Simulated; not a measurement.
C₂H₂F (SMILES C=[C+]F) (charge +1)

```xyz
5

C    -0.1889    0.7907   -0.7913
C    -0.8072    0.3368    0.2089
F     0.4046    1.2259   -1.7502
H    -0.9615    0.9671    1.0927
H    -1.1930   -0.6894    0.1981
```

Geometry: r2SCAN-D4/def2-TZVP.

All numbers below come from isolated molecule in a Gaussian basis; Kohn-Sham density functional theory, functional PBE0.

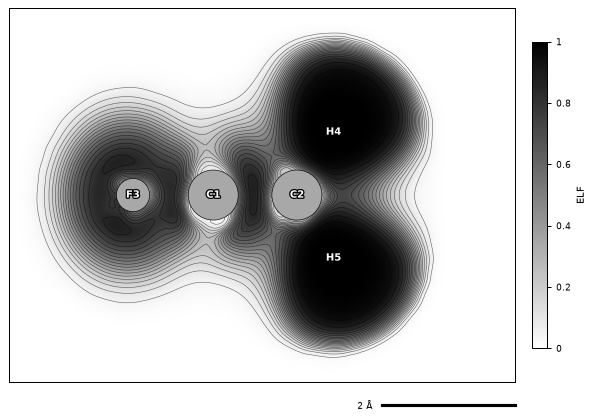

Figure 1. ELF on the molecular plane. Grey discs cover the atomic cores.

Question: What does the map show?

Answer:
- The plane passes through C, F and H nuclei.
- C–F (1.21 Å): the ELF peaks at about 0.85 between the atoms, as expected for a short, strongly polar bond.
- C–C (1.26 Å): the ELF peaks at about 0.85 between the atoms (a multiple bond).
- C–H (1.10 Å): the ELF climbs to about 1 towards the hydrogen, as it does in any bond to H: an ordinary covalent bond to hydrogen.
- The ELF also peaks beside F3, away from the bonds: lone-pair regions.

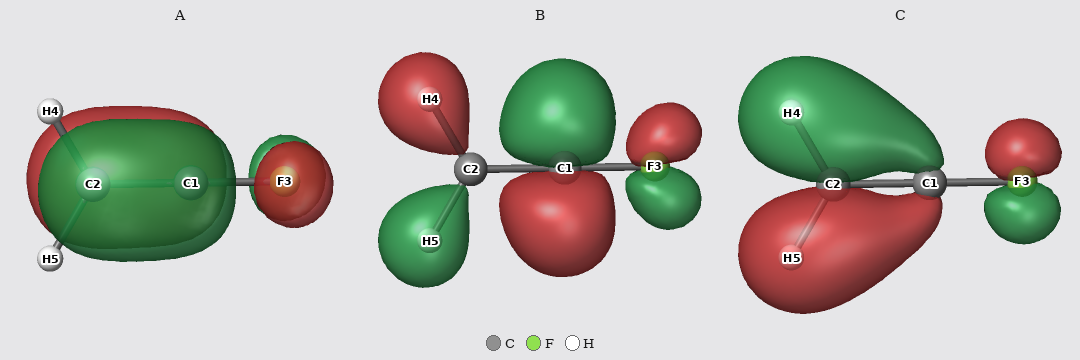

Figure 2. Three frontier orbitals at ±0.15 Å⁻³ᐟ² (green and red are the two phases), in no order.

Question: Which picture is the HOMO−1, the HOMO and the LUMO?

Answer: C is the HOMO−1 (−20.39 eV). It lies mainly on C2 (about 45 %), H4 (about 15 %), H5 (about 15 %), C1 (about 10 %) and F3 (about 10 %); it is symmetric in the molecular plane (an in-plane orbital: σ, lone-pair or in-plane π type). A is the HOMO (−16.38 eV). It lies mainly on C2 (about 45 %), C1 (about 40 %) and F3 (about 15 %); it changes sign across the molecular plane (π type); π-bonding across C1–C2; π-antibonding (a node) across C1–F3. B is the LUMO (−10.29 eV). By Hirshfeld shares it lies mainly on C1 (about 55 %), F3 (about 15 %), C2 (about 15 %), H4 (about 5 %) and H5 (about 5 %); it is symmetric in the molecular plane (an in-plane orbital: σ, lone-pair or in-plane π type).

Question: What is the HOMO–LUMO gap?

Answer: 6.09 eV between the orbital energies.

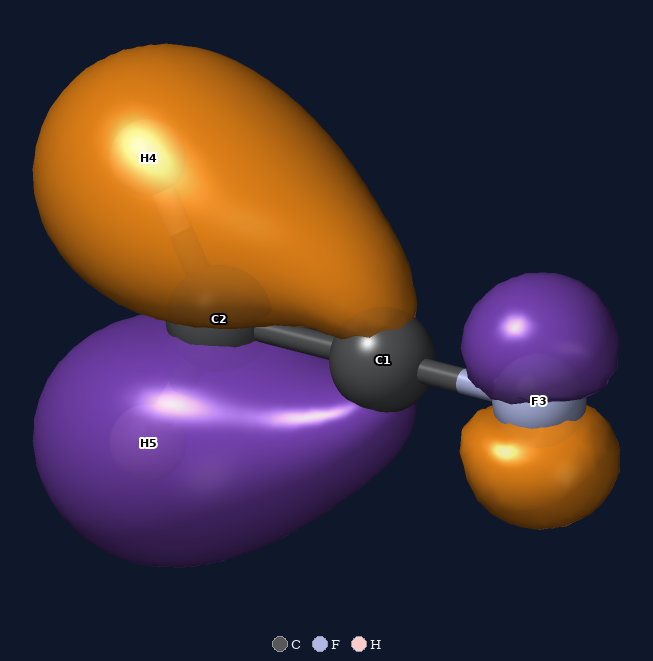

Figure 3. The HOMO−1 at ±0.15 Å⁻³ᐟ² (orange and purple are the two phases), seen at an oblique angle.

Question: Describe this orbital and give its energy.

Answer: It lies mainly on C2 (about 45 %), H4 (about 15 %), H5 (about 15 %), C1 (about 10 %) and F3 (about 10 %); it is symmetric in the molecular plane (an in-plane orbital: σ, lone-pair or in-plane π type). Its energy is −20.39 eV.

Time and hardware: the run behind this (5 atoms in its input) took 3.9 s on 2 threads of Intel Xeon at 2.5 GHz (Skylake/Cascade Lake). Command: `dft run input.yaml --threads 2 --pin off --max-ram 4350MiB --events-out events.jsonl --progress --plain --runs-dir runs`. The host was shared with other jobs. The program was a development build.
